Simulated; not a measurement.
A ladder of methods for C2F4O (trifluoroacetyl fluoride)

The species is C2F4O (7 atoms), meant as a singlet with charge 0. SMILES: `O=C(F)C(F)(F)F`. Geometry: optimised at wB97X-V/def2-SVP.

```xyz
7

O     1.0654   -1.3966    0.7008
C     0.0885   -0.7961    0.4340
F    -1.1394   -1.1976    0.7385
C     0.0179    0.5518   -0.3064
F    -0.7007    0.4153   -1.4196
F    -0.5672    1.4609    0.4719
F     1.2355    0.9623   -0.6192
```

Quantity: the dissociation energy of the C2–O1 bond into singlet C2F4 and triplet O (shapes relaxed at wB97X-V/def2-SVP, no zero-point term), in eV. The values are calculated.

| level | kind | program | value (eV) | less CCSD(T)/def2-SVP | CPU time (all runs) |
| --- | --- | --- | --- | --- | --- |
| HF/def2-SVP | Hartree–Fock | unnamed code | 5.63 | -2.13 | 2.3 s |
| BLYP/def2-SVP | GGA | unnamed code | 8.30 | +0.54 | 3.6 s |
| r2SCAN/def2-SVP | meta-GGA | unnamed code | 8.39 | +0.63 | 7.6 s |
| B3LYP/def2-SVP | global hybrid | unnamed code | 8.13 | +0.37 | 5.1 s |
| PBE0-D4/def2-SVP | global hybrid | unnamed code | 8.31 | +0.55 | 5.2 s |
| B2PLYP/def2-SVP | double hybrid | unnamed code | 8.12 | +0.36 | 8.4 s |
| MP2/def2-SVP | perturbation theory | unnamed code | 8.36 | +0.60 | 3.3 s |
| CCSD(T)/def2-SVP | coupled cluster or CI | unnamed code | 7.76 | 0.00 | 32 s |

Differences are taken from CCSD(T)/def2-SVP for orientation; it has basis-set and higher-order errors of its own. The values span 5.63 to 8.39 eV. Hartree–Fock misses the correlation of the electron pair that is broken and comes out low. A fragment with an even electron count was run as a singlet and may have a lower triplet. Measured bond enthalpies also hold zero-point and thermal terms, a few tenths of an eV less. CPU times are rough (shared hosts): they show what a rung costs within a factor of a few.

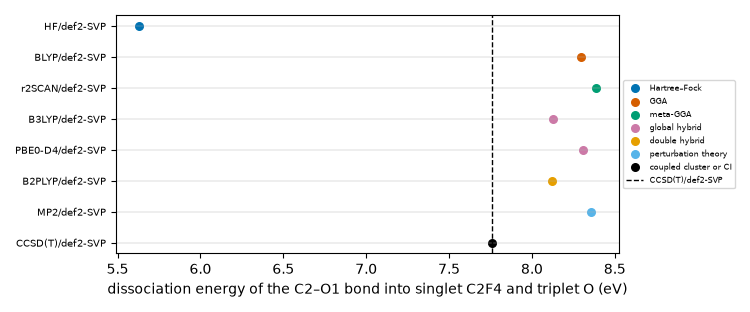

The values of the table, level by level.

Hardware used for the timed runs behind this: one thread of Intel Xeon Platinum 8259CL (Skylake/Cascade Lake). The machines were shared with other jobs. The program was a development build.
